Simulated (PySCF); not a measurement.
**Excited-state calculation, with input and output: C₅H₃F₂OS₂ (charge −1)**

System: C₅H₃F₂OS₂, charge −1, SMILES FC(F)Oc1ccsc1[S-].
Method: TDA KT3/6-31G, vertical, gas phase, core orbitals frozen in the response (PySCF 2.14.0).

The geometry comes from this level: GFN2-xTB. It belongs to a series of runs on one base structure; here: KT3/6-31G; 6 states, TDA; guess huckel.

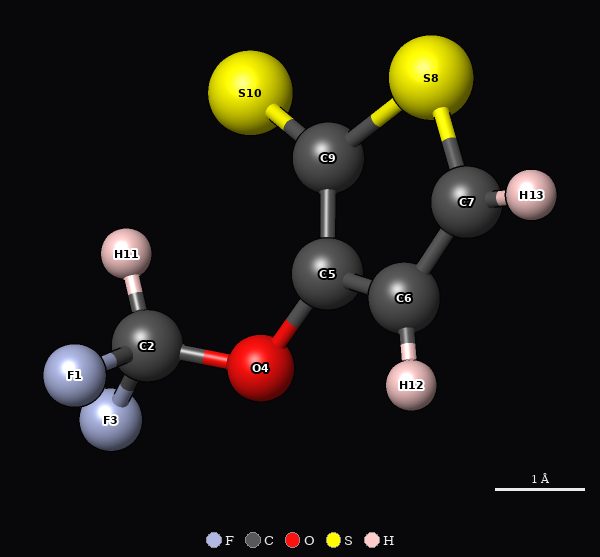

The structure as given in the input (ball-and-stick view, seen at a tilt; atoms are numbered from 1 in the order of the input).

## Input
```
{"job": {"kind": "uv", "xc": "KT3", "basis": "6-31G", "nstates": 6, "ntriplets": 5, "tda": true, "scf": {"guess": "huckel"}}, "charge": -1, "multiplicity": 1}
F      2.630002    -0.541575    -0.836570
C      2.044819    -0.366008     0.406446
F      2.902775    -0.993486     1.247441
O      0.857262    -0.966229     0.472976
C     -0.271106    -0.180585     0.135070
C     -1.269557    -0.746331    -0.683143
C     -2.323907     0.080886    -0.886643
S     -2.099951     1.600560    -0.081751
C     -0.524630     1.101610     0.578785
S      0.399002     2.124212     1.543287
H      2.052736     0.713781     0.625098
H     -1.183995    -1.740904    -1.085570
H     -3.217839    -0.085444    -1.453153
```

The first line tells a small driver script what to run in PySCF; the rest is the geometry in Å.

Hardware: 1 CPU thread, shared host.

Command:
```bash
OMP_NUM_THREADS=1 python <driver script> task.json out
```

## The program's output
```
final grid: 130064 points
cycle   1  E = -1260.5929487595  dE =  1.141e+01  |g| = 7.079e+00  |ddm| = 1.739e+01
cycle   2  E = -1198.6854414984  dE =  6.191e+01  |g| = 7.967e+00  |ddm| = 8.625e+01
cycle   3  E = -1126.0488366667  dE =  7.264e+01  |g| = 1.209e+01  |ddm| = 1.055e+02
cycle   4  E = -1232.8450066498  dE = -1.068e+02  |g| = 8.118e+00  |ddm| = 4.877e+01
cycle   5  E = -1268.2551068922  dE = -3.541e+01  |g| = 4.285e+00  |ddm| = 3.967e+01
cycle   6  E = -1258.6647625661  dE =  9.590e+00  |g| = 5.441e+00  |ddm| = 1.290e+01
cycle   7  E = -1275.1704484635  dE = -1.651e+01  |g| = 1.049e+00  |ddm| = 9.220e+00
cycle   8  E = -1274.7974664588  dE =  3.730e-01  |g| = 1.506e+00  |ddm| = 5.166e+00
cycle   9  E = -1275.5350383810  dE = -7.376e-01  |g| = 4.253e-01  |ddm| = 3.124e+00
cycle  10  E = -1275.5741435762  dE = -3.911e-02  |g| = 2.170e-01  |ddm| = 8.682e-01
cycle  11  E = -1275.5845958966  dE = -1.045e-02  |g| = 9.157e-02  |ddm| = 3.670e-01
cycle  12  E = -1275.5867088812  dE = -2.113e-03  |g| = 1.725e-02  |ddm| = 1.263e-01
cycle  13  E = -1275.5867318226  dE = -2.294e-05  |g| = 1.409e-02  |ddm| = 4.001e-02
cycle  14  E = -1275.5867822164  dE = -5.039e-05  |g| = 5.703e-03  |ddm| = 2.978e-02
cycle  15  E = -1275.5867929384  dE = -1.072e-05  |g| = 1.929e-03  |ddm| = 1.077e-02
cycle  16  E = -1275.5867937552  dE = -8.168e-07  |g| = 3.894e-04  |ddm| = 3.238e-03
cycle  17  E = -1275.5867937914  dE = -3.619e-08  |g| = 1.375e-04  |ddm| = 8.456e-04
cycle  18  E = -1275.5867937958  dE = -4.361e-09  |g| = 5.833e-05  |ddm| = 2.326e-04
cycle  19  E = -1275.5867937968  dE = -1.005e-09  |g| = 4.175e-06  |ddm| = 9.147e-05
cycle  20  E = -1275.5867937968  dE = -9.777e-12  |g| = 4.397e-06  |ddm| = 1.445e-05
converged SCF energy = -1275.5867937968

Static polarisability (au): isotropic 87.525, principal 42.061 95.318 125.194

Singlet excitations
state   eV       nm        f      main configurations
  1   3.7319    332.2   0.00005   H-1->L 1.00
  2   3.9456    314.2   0.00010   H->L+1 0.99
  3   4.1193    301.0   0.14694   H->L 0.74, H-1->L+1 0.16
  4   4.6466    266.8   0.09498   H-1->L+1 0.80, H->L 0.11
  5   5.4028    229.5   0.00082   H->L+3 0.94
  6   5.6113    221.0   0.00158   H->L+4 0.86

Triplet excitations (Tamm-Dancoff, eV): 2.7301 3.6037 3.7790 4.3362 4.7350
```

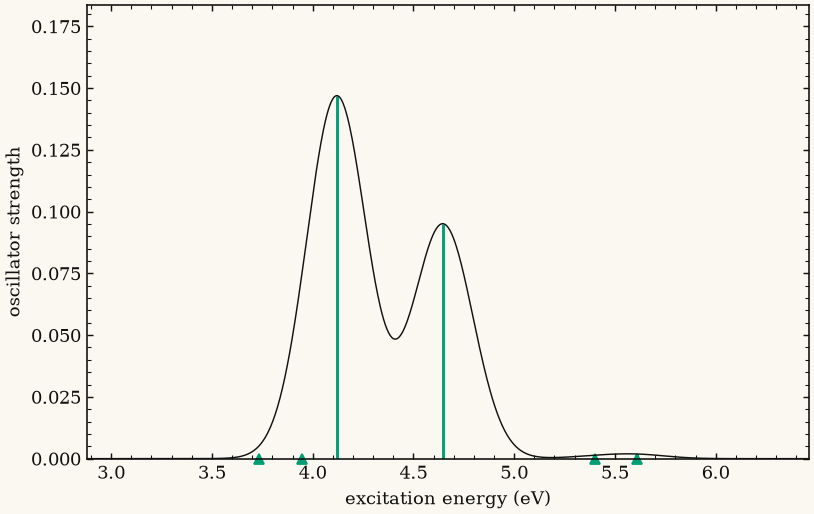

Computed excitations as sticks (degenerate states added up, dark ones marked on the axis), with a Gaussian envelope of 0.35 eV full width at half maximum, scaled to the tallest. Of the 6 states the lowest lies at 3.73 eV (f = 0.000); the strongest line is at 4.12 eV, or 301 nm (f = 0.147).

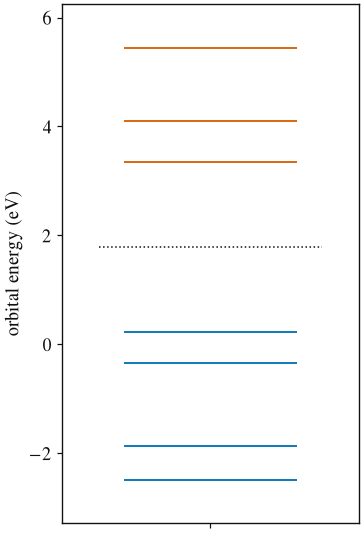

Orbital energies near the frontier; the dotted line parts filled from empty levels, and levels within 0.02 eV of each other stand side by side. Highest filled 0.23 eV, lowest empty 3.34 eV, 3.11 eV apart.

## Summary

| quantity | value |
| --- | --- |
| outcome | converged |
| total energy | −1275.586794 hartree |
| HOMO | 0.23 eV |
| LUMO | 3.34 eV |
| mean polarisability | 87.52 a.u. |
| lowest singlet excitation | 3.73 eV |
| wall time | 32 s |
| peak memory | 0.5 GiB |

## Remarks

Settings chosen away from the usual ones: KT3/6-31G; 6 states, TDA; guess huckel. The basis has no diffuse functions, and an anion's excited states can lie above the energy that detaches an electron; such roots aren't bound states. The highest filled orbital lies above zero: either the extra electron isn't bound at this level, or the self-interaction error of the functional lifts the level.

Hardware used: one thread of Arm Neoverse V1. The machine was shared with other jobs.
